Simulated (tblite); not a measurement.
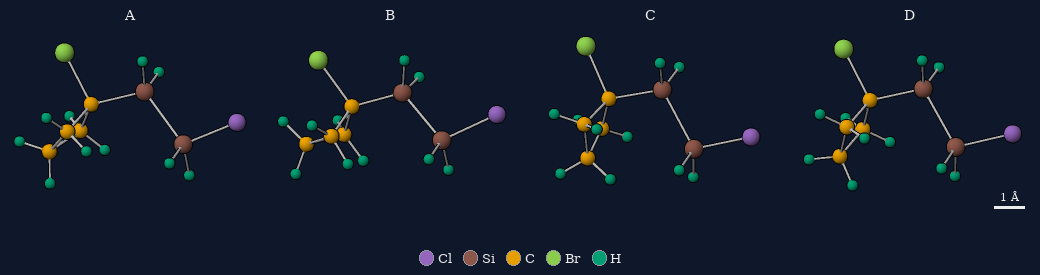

4 geometries from one relaxation of C4H10BrClSi2, in shuffled order. The picture is a ball-and-stick view, seen at a tilt.

Theory: GFN2-xTB geometry optimisation, gas phase in tblite. 

### Order the frames from highest to lowest energy.

B, A, D, C. They are steps 0, 39, 63, 118, at +105.5 kJ/mol, +8.07 kJ/mol, +4.15 kJ/mol relative to the last. An H atom moves most after the best rigid fit: 1.97 Å. Largest moves by element: H 1.97 Å, C 0.90 Å, Cl 0.82 Å, Br 0.61 Å, Si 0.43 Å. Near-neighbour distances that change, for instance: Br–C 2.887 → 3.817 Å, Si–Si 2.194 → 2.317 Å, C–Si 1.821 → 1.914 Å, Cl–Si 2.113 → 2.022 Å. Bond angles that change, for instance: C–C–H 107.0° → 116.9°, H–C–H 117.7° → 108.7°, C–C–H 109.0° → 116.9°. Among other motions, torsion angles change about C–C by about 55°, C–C by about 55°, C–C by about 50°. After 118 geometry steps the energy has fallen by 105.5 kJ/mol. The run took 1.1 s on 1 thread of Arm Neoverse V2 (shared host).
